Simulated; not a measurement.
## Molecular dynamics, with input and output: GeH₂ClF (part 1 of 5)

GeH₂ClF, computed with RHF/def2-SVP.

It belongs to a series of runs on one base structure; here: dynamics from the start. Figures and captions count atoms from 1; the log counts them from 0 in places.

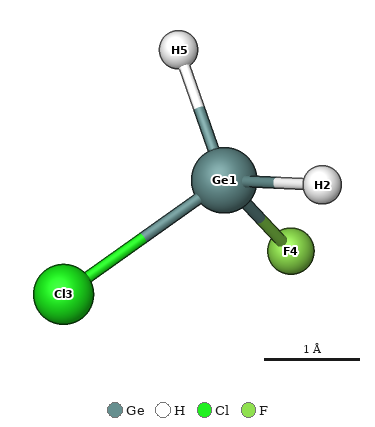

The structure as given in the input (ball-and-stick view, seen at a tilt; atoms are numbered from 1 in the order of the input). Sticks mark near contacts.

## Input file
```yaml
crystal:
  periodic: [false, false, false]
  atoms:
    - { symbol: Ge, position_ang: [0.007291, -0.053046, 0.030355] }
    - { symbol: H, position_ang: [0.031918, 0.044486, 1.543814] }
    - { symbol: Cl, position_ang: [2.019222, 0.002454, -0.714556] }
    - { symbol: F, position_ang: [-0.772742, 1.359361, -0.55883] }
    - { symbol: H, position_ang: [-0.713489, -1.247154, -0.565683] }
basis:
  gaussian: { orbitals: def2-SVP }
hamiltonian:
  xc: hf
md:
  timestep: 0.5
  n_steps: 250
  ensemble: nvt_nose_hoover
  temperature: 1500.0
  initial_velocities: maxwell_boltzmann
  seed: 802915
  nose_hoover: { tau: 20.0, chain_length: 1 }
  masses: [{ species: H, mass: 10.0 }]
```

Launched with:
```bash
dft run input.yaml --threads 1 --pin off --max-ram 2048MiB --backend cpu --events-out ev --progress --plain --runs-dir out
```

## Output
```
Engine: dft, aarch64-unknown-linux-gnu
Functional definition: HF
  exchange = exact_x
  correlation = 0
758 factors; integrals over basis functions are off by at most 3.1e-4 eV
mean field evaluation 1: about -71701.6949 eV, gradient 2.9e1 eV
mean field evaluation 2: about -71701.7188 eV, gradient 2.9e1 eV
mean field evaluation 4: about -71703.4839 eV, gradient 1.8e0 eV
mean field evaluation 8: about -71703.4996 eV, gradient 8.1e-5 eV
mean field -71703.49962045 eV, -2635.0550086738 hartree, gradient 2.5e-5 eV, S^2 0.000000; 0 other end points of the search recorded, 0 dependent functions left out
the calculation of the forces begins
reference -71703.49962045 eV, -2635.0550086738 hartree; 30, 30 occupied and 44, 44 virtual orbitals, 758 factors
md step     0: t =     0.00 fs  T =  1500.0 K  F+E_penalty+E_count = -71703.49962045 eV  E_kin = 0.581670 eV  conserved = -71702.91795045 eV  (33 SCF iters)
these checks for a lower state are left out or cut short: starts, cluster_reference, orbital_swaps, neighbouring_geometries, increment
758 factors; integrals over basis functions are off by at most 3.1e-4 eV
mean field evaluation 16: about -71703.4978 eV, gradient 1.7e-4 eV
mean field -71703.49777705 eV, -2635.0549409303 hartree, gradient 4.0e-5 eV, S^2 0.000000; 0 other end points of the search recorded, 0 dependent functions left out
the calculation of the forces begins
reference -71703.49777705 eV, -2635.0549409303 hartree; 30, 30 occupied and 44, 44 virtual orbitals, 758 factors
md step     1: t =     0.50 fs  T =  1495.2 K  F+E_penalty+E_count = -71703.49777705 eV  E_kin = 0.579817 eV  conserved = -71702.91796037 eV  (34 SCF iters)
[... from here on the SCF iterations and repeated set-up lines of each step are left out, up to the last step ...]
md step     2: t =     1.00 fs  T =  1480.8 K  F+E_penalty+E_count = -71703.49219364 eV  E_kin = 0.574232 eV  conserved = -71702.91796553 eV  (35 SCF iters)
md step     3: t =     1.50 fs  T =  1456.7 K  F+E_penalty+E_count = -71703.48283885 eV  E_kin = 0.564890 eV  conserved = -71702.91796520 eV  (35 SCF iters)
md step     4: t =     2.00 fs  T =  1423.1 K  F+E_penalty+E_count = -71703.46976839 eV  E_kin = 0.551859 eV  conserved = -71702.91795853 eV  (35 SCF iters)
md step     5: t =     2.50 fs  T =  1380.4 K  F+E_penalty+E_count = -71703.45313507 eV  E_kin = 0.535306 eV  conserved = -71702.91794592 eV  (35 SCF iters)
md step     6: t =     3.00 fs  T =  1329.4 K  F+E_penalty+E_count = -71703.43319217 eV  E_kin = 0.515501 eV  conserved = -71702.91792611 eV  (35 SCF iters)
md step     7: t =     3.50 fs  T =  1270.9 K  F+E_penalty+E_count = -71703.41030007 eV  E_kin = 0.492820 eV  conserved = -71702.91789970 eV  (35 SCF iters)
md step     8: t =     4.00 fs  T =  1206.2 K  F+E_penalty+E_count = -71703.38492240 eV  E_kin = 0.467744 eV  conserved = -71702.91786646 eV  (35 SCF iters)
md step     9: t =     4.50 fs  T =  1136.8 K  F+E_penalty+E_count = -71703.35762196 eV  E_kin = 0.440847 eV  conserved = -71702.91782733 eV  (35 SCF iters)
md step    10: t =     5.00 fs  T =  1064.5 K  F+E_penalty+E_count = -71703.32904825 eV  E_kin = 0.412789 eV  conserved = -71702.91778338 eV  (26 SCF iters)
md step    11: t =     5.50 fs  T =   991.0 K  F+E_penalty+E_count = -71703.29992041 eV  E_kin = 0.384294 eV  conserved = -71702.91773606 eV  (26 SCF iters)
md step    12: t =     6.00 fs  T =   918.4 K  F+E_penalty+E_count = -71703.27100440 eV  E_kin = 0.356126 eV  conserved = -71702.91768717 eV  (26 SCF iters)
md step    13: t =     6.50 fs  T =   848.6 K  F+E_penalty+E_count = -71703.24308509 eV  E_kin = 0.329069 eV  conserved = -71702.91763872 eV  (26 SCF iters)
md step    14: t =     7.00 fs  T =   783.7 K  F+E_penalty+E_count = -71703.21693491 eV  E_kin = 0.303887 eV  conserved = -71702.91759306 eV  (26 SCF iters)
md step    15: t =     7.50 fs  T =   725.4 K  F+E_penalty+E_count = -71703.19327975 eV  E_kin = 0.281300 eV  conserved = -71702.91755231 eV  (26 SCF iters)
md step    16: t =     8.00 fs  T =   675.5 K  F+E_penalty+E_count = -71703.17276550 eV  E_kin = 0.261949 eV  conserved = -71702.91751863 eV  (26 SCF iters)
md step    17: t =     8.50 fs  T =   635.3 K  F+E_penalty+E_count = -71703.15592655 eV  E_kin = 0.246365 eV  conserved = -71702.91749402 eV  (25 SCF iters)
md step    18: t =     9.00 fs  T =   605.9 K  F+E_penalty+E_count = -71703.14315811 eV  E_kin = 0.234950 eV  conserved = -71702.91747946 eV  (24 SCF iters)
md step    19: t =     9.50 fs  T =   587.8 K  F+E_penalty+E_count = -71703.13469693 eV  E_kin = 0.227953 eV  conserved = -71702.91747585 eV  (25 SCF iters)
md step    20: t =    10.00 fs  T =   581.4 K  F+E_penalty+E_count = -71703.13060861 eV  E_kin = 0.225460 eV  conserved = -71702.91748326 eV  (26 SCF iters)
md step    21: t =    10.50 fs  T =   586.4 K  F+E_penalty+E_count = -71703.13078536 eV  E_kin = 0.227393 eV  conserved = -71702.91750130 eV  (25 SCF iters)
md step    22: t =    11.00 fs  T =   602.2 K  F+E_penalty+E_count = -71703.13495222 eV  E_kin = 0.233513 eV  conserved = -71702.91752869 eV  (34 SCF iters)
md step    23: t =    11.50 fs  T =   627.8 K  F+E_penalty+E_count = -71703.14268329 eV  E_kin = 0.243438 eV  conserved = -71702.91756384 eV  (26 SCF iters)
md step    24: t =    12.00 fs  T =   661.9 K  F+E_penalty+E_count = -71703.15342469 eV  E_kin = 0.256657 eV  conserved = -71702.91760470 eV  (25 SCF iters)
md step    25: t =    12.50 fs  T =   702.9 K  F+E_penalty+E_count = -71703.16652359 eV  E_kin = 0.272561 eV  conserved = -71702.91764906 eV  (26 SCF iters)
md step    26: t =    13.00 fs  T =   749.1 K  F+E_penalty+E_count = -71703.18126055 eV  E_kin = 0.290471 eV  conserved = -71702.91769464 eV  (26 SCF iters)
md step    27: t =    13.50 fs  T =   798.6 K  F+E_penalty+E_count = -71703.19688303 eV  E_kin = 0.309668 eV  conserved = -71702.91773928 eV  (26 SCF iters)
md step    28: t =    14.00 fs  T =   849.5 K  F+E_penalty+E_count = -71703.21263781 eV  E_kin = 0.329421 eV  conserved = -71702.91778102 eV  (26 SCF iters)
md step    29: t =    14.50 fs  T =   900.0 K  F+E_penalty+E_count = -71703.22780054 eV  E_kin = 0.349018 eV  conserved = -71702.91781829 eV  (35 SCF iters)
md step    30: t =    15.00 fs  T =   948.5 K  F+E_penalty+E_count = -71703.24170074 eV  E_kin = 0.367791 eV  conserved = -71702.91784972 eV  (35 SCF iters)
md step    31: t =    15.50 fs  T =   993.2 K  F+E_penalty+E_count = -71703.25374224 eV  E_kin = 0.385133 eV  conserved = -71702.91787453 eV  (35 SCF iters)
md step    32: t =    16.00 fs  T =  1032.8 K  F+E_penalty+E_count = -71703.26341754 eV  E_kin = 0.400512 eV  conserved = -71702.91789265 eV  (34 SCF iters)
md step    33: t =    16.50 fs  T =  1066.3 K  F+E_penalty+E_count = -71703.27031559 eV  E_kin = 0.413486 eV  conserved = -71702.91790340 eV  (35 SCF iters)
md step    34: t =    17.00 fs  T =  1092.6 K  F+E_penalty+E_count = -71703.27412777 eV  E_kin = 0.423706 eV  conserved = -71702.91790773 eV  (35 SCF iters)
md step    35: t =    17.50 fs  T =  1111.2 K  F+E_penalty+E_count = -71703.27464467 eV  E_kin = 0.430915 eV  conserved = -71702.91790564 eV  (35 SCF iters)
md step    36: t =    18.00 fs  T =  1121.6 K  F+E_penalty+E_count = -71703.27175368 eV  E_kin = 0.434952 eV  conserved = -71702.91789776 eV  (35 SCF iters)
md step    37: t =    18.50 fs  T =  1123.7 K  F+E_penalty+E_count = -71703.26543145 eV  E_kin = 0.435738 eV  conserved = -71702.91788480 eV  (35 SCF iters)
md step    38: t =    19.00 fs  T =  1117.3 K  F+E_penalty+E_count = -71703.25573516 eV  E_kin = 0.433277 eV  conserved = -71702.91786765 eV  (35 SCF iters)
md step    39: t =    19.50 fs  T =  1102.8 K  F+E_penalty+E_count = -71703.24279219 eV  E_kin = 0.427644 eV  conserved = -71702.91784697 eV  (36 SCF iters)
md step    40: t =    20.00 fs  T =  1080.4 K  F+E_penalty+E_count = -71703.22679019 eV  E_kin = 0.418973 eV  conserved = -71702.91782366 eV  (35 SCF iters)
md step    41: t =    20.50 fs  T =  1050.7 K  F+E_penalty+E_count = -71703.20796601 eV  E_kin = 0.407453 eV  conserved = -71702.91779817 eV  (35 SCF iters)
md step    42: t =    21.00 fs  T =  1014.3 K  F+E_penalty+E_count = -71703.18659660 eV  E_kin = 0.393313 eV  conserved = -71702.91777126 eV  (35 SCF iters)
md step    43: t =    21.50 fs  T =   971.7 K  F+E_penalty+E_count = -71703.16298915 eV  E_kin = 0.376817 eV  conserved = -71702.91774343 eV  (26 SCF iters)
md step    44: t =    22.00 fs  T =   923.9 K  F+E_penalty+E_count = -71703.13747419 eV  E_kin = 0.358252 eV  conserved = -71702.91771645 eV  (34 SCF iters)
md step    45: t =    22.50 fs  T =   871.4 K  F+E_penalty+E_count = -71703.11039352 eV  E_kin = 0.337922 eV  conserved = -71702.91768833 eV  (26 SCF iters)
md step    46: t =    23.00 fs  T =   815.3 K  F+E_penalty+E_count = -71703.08210133 eV  E_kin = 0.316146 eV  conserved = -71702.91766086 eV  (25 SCF iters)
md step    47: t =    23.50 fs  T =   756.2 K  F+E_penalty+E_count = -71703.05295273 eV  E_kin = 0.293243 eV  conserved = -71702.91763379 eV  (26 SCF iters)
md step    48: t =    24.00 fs  T =   695.1 K  F+E_penalty+E_count = -71703.02330220 eV  E_kin = 0.269536 eV  conserved = -71702.91760761 eV  (26 SCF iters)
md step    49: t =    24.50 fs  T =   632.7 K  F+E_penalty+E_count = -71702.99349896 eV  E_kin = 0.245343 eV  conserved = -71702.91758276 eV  (26 SCF iters)
md step    50: t =    25.00 fs  T =   569.9 K  F+E_penalty+E_count = -71702.96388338 eV  E_kin = 0.220979 eV  conserved = -71702.91755893 eV  (26 SCF iters)
md step    51: t =    25.50 fs  T =   507.4 K  F+E_penalty+E_count = -71702.93478583 eV  E_kin = 0.196749 eV  conserved = -71702.91753640 eV  (26 SCF iters)
md step    52: t =    26.00 fs  T =   446.0 K  F+E_penalty+E_count = -71702.90652364 eV  E_kin = 0.172949 eV  conserved = -71702.91751492 eV  (26 SCF iters)
md step    53: t =    26.50 fs  T =   386.5 K  F+E_penalty+E_count = -71702.87940107 eV  E_kin = 0.149864 eV  conserved = -71702.91749523 eV  (26 SCF iters)
md step    54: t =    27.00 fs  T =   329.5 K  F+E_penalty+E_count = -71702.85370621 eV  E_kin = 0.127773 eV  conserved = -71702.91747721 eV  (26 SCF iters)
md step    55: t =    27.50 fs  T =   275.8 K  F+E_penalty+E_count = -71702.82971092 eV  E_kin = 0.106939 eV  conserved = -71702.91746080 eV  (26 SCF iters)
md step    56: t =    28.00 fs  T =   225.9 K  F+E_penalty+E_count = -71702.80767005 eV  E_kin = 0.087619 eV  conserved = -71702.91744604 eV  (27 SCF iters)
md step    57: t =    28.50 fs  T =   180.7 K  F+E_penalty+E_count = -71702.78782069 eV  E_kin = 0.070059 eV  conserved = -71702.91743314 eV  (26 SCF iters)
md step    58: t =    29.00 fs  T =   140.5 K  F+E_penalty+E_count = -71702.77038091 eV  E_kin = 0.054498 eV  conserved = -71702.91742181 eV  (26 SCF iters)
md step    59: t =    29.50 fs  T =   106.2 K  F+E_penalty+E_count = -71702.75554996 eV  E_kin = 0.041164 eV  conserved = -71702.91741225 eV  (25 SCF iters)
md step    60: t =    30.00 fs  T =    78.1 K  F+E_penalty+E_count = -71702.74350690 eV  E_kin = 0.030282 eV  conserved = -71702.91740444 eV  (26 SCF iters)
md step    61: t =    30.50 fs  T =    56.9 K  F+E_penalty+E_count = -71702.73441013 eV  E_kin = 0.022067 eV  conserved = -71702.91739853 eV  (25 SCF iters)
md step    62: t =    31.00 fs  T =    43.1 K  F+E_penalty+E_count = -71702.72839617 eV  E_kin = 0.016729 eV  conserved = -71702.91739445 eV  (25 SCF iters)
md step    63: t =    31.50 fs  T =    37.3 K  F+E_penalty+E_count = -71702.72557896 eV  E_kin = 0.014474 eV  conserved = -71702.91739227 eV  (25 SCF iters)
md step    64: t =    32.00 fs  T =    40.0 K  F+E_penalty+E_count = -71702.72604871 eV  E_kin = 0.015500 eV  conserved = -71702.91739215 eV  (25 SCF iters)
md step    65: t =    32.50 fs  T =    51.6 K  F+E_penalty+E_count = -71702.72986990 eV  E_kin = 0.019999 eV  conserved = -71702.91739373 eV  (25 SCF iters)
md step    66: t =    33.00 fs  T =    72.6 K  F+E_penalty+E_count = -71702.73708109 eV  E_kin = 0.028158 eV  conserved = -71702.91739744 eV  (26 SCF iters)
md step    67: t =    33.50 fs  T =   103.5 K  F+E_penalty+E_count = -71702.74769184 eV  E_kin = 0.040153 eV  conserved = -71702.91740319 eV  (26 SCF iters)
md step    68: t =    34.00 fs  T =   144.8 K  F+E_penalty+E_count = -71702.76168135 eV  E_kin = 0.056149 eV  conserved = -71702.91741103 eV  (27 SCF iters)
md step    69: t =    34.50 fs  T =   196.8 K  F+E_penalty+E_count = -71702.77899601 eV  E_kin = 0.076299 eV  conserved = -71702.91742101 eV  (26 SCF iters)
md step    70: t =    35.00 fs  T =   259.8 K  F+E_penalty+E_count = -71702.79954679 eV  E_kin = 0.100737 eV  conserved = -71702.91743316 eV  (26 SCF iters)
md step    71: t =    35.50 fs  T =   334.1 K  F+E_penalty+E_count = -71702.82320616 eV  E_kin = 0.129574 eV  conserved = -71702.91744748 eV  (35 SCF iters)
md step    72: t =    36.00 fs  T =   420.1 K  F+E_penalty+E_count = -71702.84980512 eV  E_kin = 0.162890 eV  conserved = -71702.91746419 eV  (26 SCF iters)
md step    73: t =    36.50 fs  T =   517.6 K  F+E_penalty+E_count = -71702.87912893 eV  E_kin = 0.200731 eV  conserved = -71702.91748330 eV  (25 SCF iters)
md step    74: t =    37.00 fs  T =   626.9 K  F+E_penalty+E_count = -71702.91091334 eV  E_kin = 0.243095 eV  conserved = -71702.91750487 eV  (26 SCF iters)
md step    75: t =    37.50 fs  T =   747.6 K  F+E_penalty+E_count = -71702.94484008 eV  E_kin = 0.289921 eV  conserved = -71702.91752905 eV  (25 SCF iters)
md step    76: t =    38.00 fs  T =   879.6 K  F+E_penalty+E_count = -71702.98053229 eV  E_kin = 0.341084 eV  conserved = -71702.91755625 eV  (25 SCF iters)
md step    77: t =    38.50 fs  T =  1022.2 K  F+E_penalty+E_count = -71703.01754817 eV  E_kin = 0.396374 eV  conserved = -71702.91758580 eV  (26 SCF iters)
md step    78: t =    39.00 fs  T =  1174.6 K  F+E_penalty+E_count = -71703.05537818 eV  E_kin = 0.455484 eV  conserved = -71702.91761815 eV  (25 SCF iters)
md step    79: t =    39.50 fs  T =  1335.8 K  F+E_penalty+E_count = -71703.09343858 eV  E_kin = 0.517996 eV  conserved = -71702.91765312 eV  (35 SCF iters)
md step    80: t =    40.00 fs  T =  1504.4 K  F+E_penalty+E_count = -71703.13106834 eV  E_kin = 0.583368 eV  conserved = -71702.91769101 eV  (35 SCF iters)
md step    81: t =    40.50 fs  T =  1678.6 K  F+E_penalty+E_count = -71703.16752557 eV  E_kin = 0.650916 eV  conserved = -71702.91773187 eV  (35 SCF iters)
md step    82: t =    41.00 fs  T =  1856.2 K  F+E_penalty+E_count = -71703.20198479 eV  E_kin = 0.719805 eV  conserved = -71702.91777418 eV  (35 SCF iters)
md step    83: t =    41.50 fs  T =  2034.8 K  F+E_penalty+E_count = -71703.23354381 eV  E_kin = 0.789043 eV  conserved = -71702.91781974 eV  (35 SCF iters)
md step    84: t =    42.00 fs  T =  2211.2 K  F+E_penalty+E_count = -71703.26122235 eV  E_kin = 0.857477 eV  conserved = -71702.91786669 eV  (34 SCF iters)
md step    85: t =    42.50 fs  T =  2382.3 K  F+E_penalty+E_count = -71703.28397703 eV  E_kin = 0.923802 eV  conserved = -71702.91791398 eV  (34 SCF iters)
md step    86: t =    43.00 fs  T =  2544.2 K  F+E_penalty+E_count = -71703.30071817 eV  E_kin = 0.986577 eV  conserved = -71702.91796018 eV  (34 SCF iters)
md step    87: t =    43.50 fs  T =  2692.9 K  F+E_penalty+E_count = -71703.31033630 eV  E_kin = 1.044260 eV  conserved = -71702.91800338 eV  (34 SCF iters)
md step    88: t =    44.00 fs  T =  2824.4 K  F+E_penalty+E_count = -71703.31173872 eV  E_kin = 1.095251 eV  conserved = -71702.91804077 eV  (34 SCF iters)
md step    89: t =    44.50 fs  T =  2934.5 K  F+E_penalty+E_count = -71703.30389904 eV  E_kin = 1.137956 eV  conserved = -71702.91806881 eV  (34 SCF iters)
md step    90: t =    45.00 fs  T =  3019.4 K  F+E_penalty+E_count = -71703.28592060 eV  E_kin = 1.170875 eV  conserved = -71702.91808402 eV  (34 SCF iters)
md step    91: t =    45.50 fs  T =  3075.7 K  F+E_penalty+E_count = -71703.25711007 eV  E_kin = 1.192700 eV  conserved = -71702.91808062 eV  (34 SCF iters)
md step    92: t =    46.00 fs  T =  3100.8 K  F+E_penalty+E_count = -71703.21706775 eV  E_kin = 1.202428 eV  conserved = -71702.91805333 eV  (34 SCF iters)
md step    93: t =    46.50 fs  T =  3093.2 K  F+E_penalty+E_count = -71703.16578313 eV  E_kin = 1.199491 eV  conserved = -71702.91799690 eV  (33 SCF iters)
md step    94: t =    47.00 fs  T =  3052.9 K  F+E_penalty+E_count = -71703.10373221 eV  E_kin = 1.183873 eV  conserved = -71702.91790640 eV  (33 SCF iters)
md step    95: t =    47.50 fs  T =  2981.7 K  F+E_penalty+E_count = -71703.03196749 eV  E_kin = 1.156229 eV  conserved = -71702.91777856 eV  (34 SCF iters)
md step    96: t =    48.00 fs  T =  2883.0 K  F+E_penalty+E_count = -71702.95218371 eV  E_kin = 1.117968 eV  conserved = -71702.91761117 eV  (34 SCF iters)
md step    97: t =    48.50 fs  T =  2762.6 K  F+E_penalty+E_count = -71702.86675078 eV  E_kin = 1.071292 eV  conserved = -71702.91740664 eV  (34 SCF iters)
md step    98: t =    49.00 fs  T =  2628.2 K  F+E_penalty+E_count = -71702.77868860 eV  E_kin = 1.019180 eV  conserved = -71702.91717099 eV  (34 SCF iters)
md step    99: t =    49.50 fs  T =  2489.3 K  F+E_penalty+E_count = -71702.69157680 eV  E_kin = 0.965294 eV  conserved = -71702.91691522 eV  (34 SCF iters)
md step   100: t =    50.00 fs  T =  2356.5 K  F+E_penalty+E_count = -71702.60938697 eV  E_kin = 0.913806 eV  conserved = -71702.91665467 eV  (34 SCF iters)
md step   101: t =    50.50 fs  T =  2241.3 K  F+E_penalty+E_count = -71702.53624157 eV  E_kin = 0.869151 eV  conserved = -71702.91640877 eV  (34 SCF iters)
md step   102: t =    51.00 fs  T =  2155.1 K  F+E_penalty+E_count = -71702.47611108 eV  E_kin = 0.835705 eV  conserved = -71702.91619820 eV  (34 SCF iters)
md step   103: t =    51.50 fs  T =  2108.0 K  F+E_penalty+E_count = -71702.43248083 eV  E_kin = 0.817443 eV  conserved = -71702.91604313 eV  (35 SCF iters)
md step   104: t =    52.00 fs  T =  2108.4 K  F+E_penalty+E_count = -71702.40802368 eV  E_kin = 0.817584 eV  conserved = -71702.91595953 eV  (35 SCF iters)
md step   105: t =    52.50 fs  T =  2161.8 K  F+E_penalty+E_count = -71702.40432650 eV  E_kin = 0.838289 eV  conserved = -71702.91595688 eV  (35 SCF iters)
md step   106: t =    53.00 fs  T =  2270.5 K  F+E_penalty+E_count = -71702.42171073 eV  E_kin = 0.880438 eV  conserved = -71702.91603625 eV  (35 SCF iters)
md step   107: t =    53.50 fs  T =  2433.1 K  F+E_penalty+E_count = -71702.45917675 eV  E_kin = 0.943521 eV  conserved = -71702.91618928 eV  (35 SCF iters)
md step   108: t =    54.00 fs  T =  2645.0 K  F+E_penalty+E_count = -71702.51448499 eV  E_kin = 1.025666 eV  conserved = -71702.91640068 eV  (35 SCF iters)
md step   109: t =    54.50 fs  T =  2898.0 K  F+E_penalty+E_count = -71702.58435763 eV  E_kin = 1.123781 eV  conserved = -71702.91664938 eV  (35 SCF iters)
md step   110: t =    55.00 fs  T =  3181.7 K  F+E_penalty+E_count = -71702.66477429 eV  E_kin = 1.233807 eV  conserved = -71702.91691238 eV  (35 SCF iters)
md step   111: t =    55.50 fs  T =  3484.0 K  F+E_penalty+E_count = -71702.75131562 eV  E_kin = 1.351029 eV  conserved = -71702.91716761 eV  (33 SCF iters)
md step   112: t =    56.00 fs  T =  3791.9 K  F+E_penalty+E_count = -71702.83951020 eV  E_kin = 1.470430 eV  conserved = -71702.91739657 eV  (34 SCF iters)
md step   113: t =    56.50 fs  T =  4092.6 K  F+E_penalty+E_count = -71702.92514389 eV  E_kin = 1.587022 eV  conserved = -71702.91758593 eV  (34 SCF iters)
md step   114: t =    57.00 fs  T =  4374.0 K  F+E_penalty+E_count = -71703.00450325 eV  E_kin = 1.696145 eV  conserved = -71702.91772779 eV  (34 SCF iters)
md step   115: t =    57.50 fs  T =  4625.6 K  F+E_penalty+E_count = -71703.07454020 eV  E_kin = 1.793708 eV  conserved = -71702.91782076 eV  (34 SCF iters)
md step   116: t =    58.00 fs  T =  4838.7 K  F+E_penalty+E_count = -71703.13295257 eV  E_kin = 1.876351 eV  conserved = -71702.91786711 eV  (33 SCF iters)
md step   117: t =    58.50 fs  T =  5006.8 K  F+E_penalty+E_count = -71703.17819558 eV  E_kin = 1.941547 eV  conserved = -71702.91787203 eV  (34 SCF iters)
md step   118: t =    59.00 fs  T =  5125.7 K  F+E_penalty+E_count = -71703.20943636 eV  E_kin = 1.987630 eV  conserved = -71702.91784265 eV  (33 SCF iters)
md step   119: t =    59.50 fs  T =  5193.1 K  F+E_penalty+E_count = -71703.22646963 eV  E_kin = 2.013774 eV  conserved = -71702.91778705 eV  (34 SCF iters)
md step   120: t =    60.00 fs  T =  5208.9 K  F+E_penalty+E_count = -71703.22961138 eV  E_kin = 2.019926 eV  conserved = -71702.91771329 eV  (34 SCF iters)
md step   121: t =    60.50 fs  T =  5174.9 K  F+E_penalty+E_count = -71703.21958471 eV  E_kin = 2.006707 eV  conserved = -71702.91762795 eV  (34 SCF iters)
md step   122: t =    61.00 fs  T =  5093.9 K  F+E_penalty+E_count = -71703.19741119 eV  E_kin = 1.975300 eV  conserved = -71702.91753687 eV  (34 SCF iters)
```

Cost: the run behind this (5 atoms in its input) took 4.3 min (wall time) on one thread of Arm Neoverse V2, with a peak memory of 0.13 GiB. The host was shared with other jobs. The program was a development build.
